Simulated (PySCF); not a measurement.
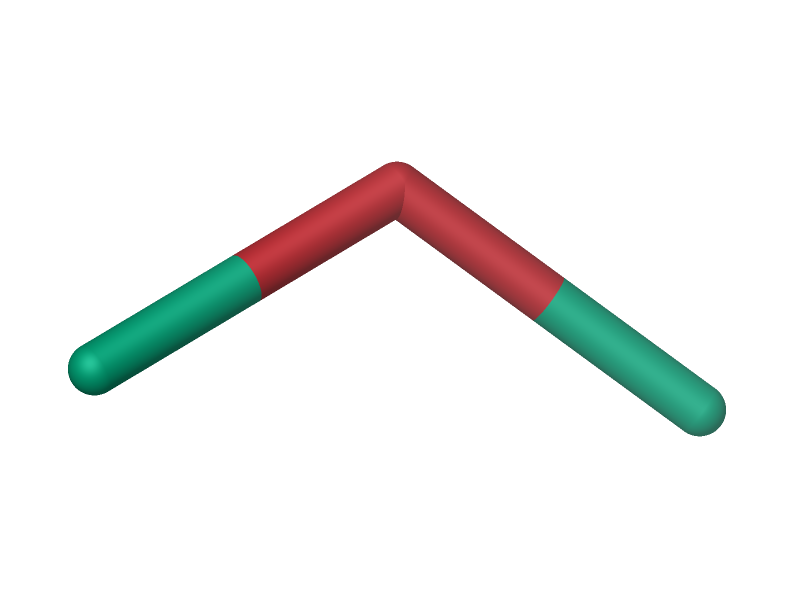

Stick drawing of a structure. Every bond is drawn as one stick, whatever its order. Colours: astatine red, sulfur teal.

State: charge −1, singlet.

Describe the molecule.

Formula S2At(-). This geometry has C2v symmetry. Coordination: 1 At bent.

More results for the same structure follow; atom numbers are the same in all pictures, views and colours differ. The computed structure is the end point of a PBE0/def2-TZVPD with core potentials optimisation.

Electronic properties

Level of theory: RKS-based PBE0, At def2-TZVPD with ECP60, S def2-TZVPD; scalar-relativistic core potentials; density fitting (PySCF 2.14.0).

**Estimate the mean static polarisability.**

118.8 bohr³.

**Estimate the harmonic zero-point energy.**

4.8 kJ/mol.

**What is the HOMO energy (Kohn–Sham orbital)?**

−1.23 eV.

**Give the ideal-gas entropy at 298 K (rigid rotor, harmonic) at this level.**

311.1 J/(mol K).

Charges

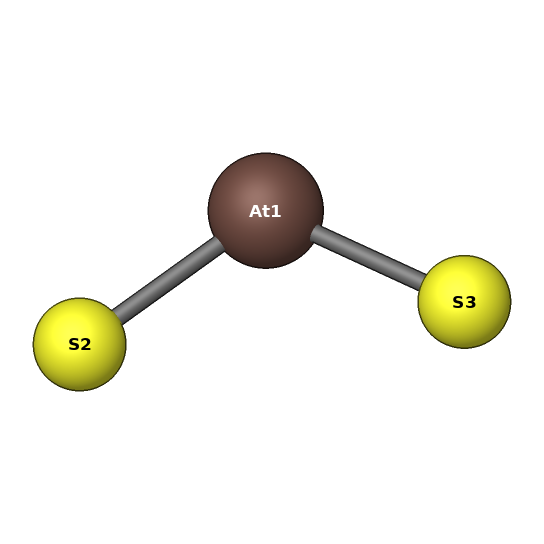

The questions are on atomic polar tensor charges. Properties computed with RKS-based PBE0, At def2-TZVPD with ECP60, S def2-TZVPD; scalar-relativistic core potentials; density fitting (PySCF 2.14.0).

Give the atomic polar tensor charges atom by atom.

```json
{"atom": "At1", "value (e)": "0.46"}
{"atom": "S2", "value (e)": "−0.73"}
{"atom": "S3", "value (e)": "−0.73"}
```

Thermal motion

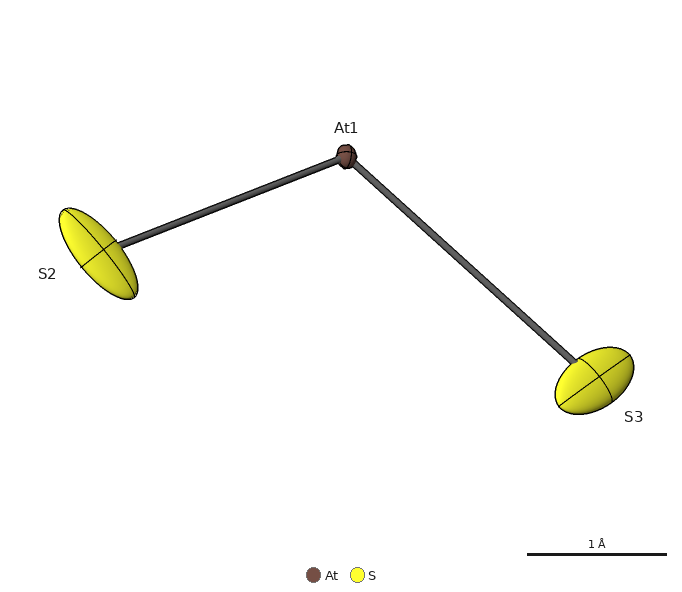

Displacement ellipsoids at the 50 % level, enlarged 3 times, from the internal vibrations of the free molecule (harmonic, no overall translation or rotation; no half-axis is drawn under 0.075 Å). Vibrations computed with RKS-based PBE0, At def2-TZVPD with ECP60, S def2-TZVPD; scalar-relativistic core potentials; density fitting (PySCF 2.14.0). Temperature: 298 K.

**Which atom has the largest mean-square displacement?**

S2, S3, with U_eq = 0.0032 Å².

List U_eq and the three principal root-mean-square amplitudes for each kind of atom.

| atom | U_eq (Å²) | rms amplitudes (Å) |
| --- | --- | --- |
| At1 | 0.00016 | 0.000, 0.008, 0.020 |
| S2, S3 | 0.0032 | 0.000, 0.043, 0.087 |

Run time: the PySCF run behind this (3 atoms in its input) needed 31 s of wall time on 4 threads (processor not recorded).
